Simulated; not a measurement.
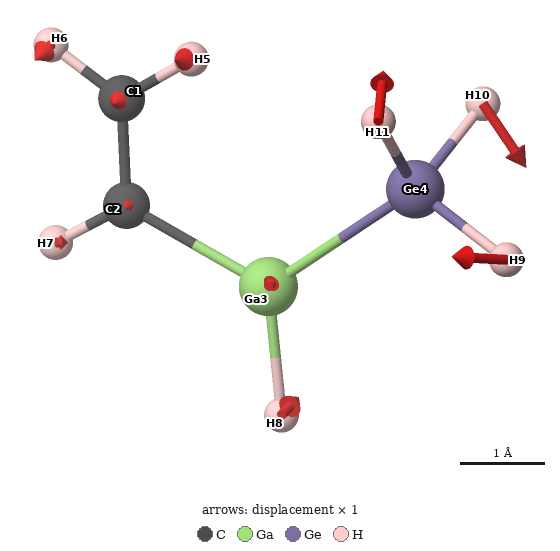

A relaxation of C2H7GaGe. The starting structure is drawn; red arrows show the displacements, at their true length. The two geometries are superimposed by the best rigid fit.

A ball-and-stick model, seen at a tilt.

The start comes from GFN2-xTB.

These are results of RKS PBE0-D4/def2-TZVP, not measurements.

The input:
```yaml
crystal:
  periodic: [false, false, false]
  atoms:
    - {symbol: C, position_ang: [-0.593880, 1.865800, 0.548500]}
    - {symbol: C, position_ang: [-0.152690, 1.056900, 1.507960]}
    - {symbol: Ga, position_ang: [0.398610, -0.797570, 0.919370]}
    - {symbol: Ge, position_ang: [0.298030, -1.407200, -1.445150]}
    - {symbol: H, position_ang: [-0.648520, 1.522270, -0.483640]}
    - {symbol: H, position_ang: [-0.921130, 2.884500, 0.714940]}
    - {symbol: H, position_ang: [-0.113350, 1.427870, 2.531910]}
    - {symbol: H, position_ang: [0.905480, -1.843020, 2.031030]}
    - {symbol: H, position_ang: [1.013340, -2.672820, -1.861870]}
    - {symbol: H, position_ang: [-1.077330, -1.629530, -2.044230]}
    - {symbol: H, position_ang: [0.891430, -0.407210, -2.418820]}
basis:
  gaussian: {orbitals: def2-TZVP}
hamiltonian: {xc: pbe0, dispersion: d4}
relax: {f_tol: 0.005, max_steps: 150}
```

Describe the change and its energy.

Answer. The largest moves after the best rigid fit, 0.94 Å, are those of H10 and H11. By element the largest moves are H 0.94 Å, C 0.25 Å, Ga 0.21 Å, Ge 0.07 Å. Near-neighbour distances that change, for instance: C2–Ga3 2.022 → 1.953 Å, Ga3–H8 1.608 → 1.573 Å, Ge4–H9 1.512 → 1.542 Å, Ge4–H10 1.517 → 1.542 Å. Bond angles that change, for instance: Ga3–Ge4–H9 117.1° → 111.1°, C1–C2–Ga3 116.0° → 121.3°, H9–Ge4–H10 101.4° → 106.6°. Among other motions, groups turn about Ga3–Ge4 by about 45°. Over 27 accepted moves (28 points after the start) the energy falls by 16.1 kJ/mol. The largest force component goes from 0.88 to 0.0041 eV/Å. The line search rejected the trial step at point 4 of the run, counted from 0. The run took roughly 15 core-minutes on a shared host.
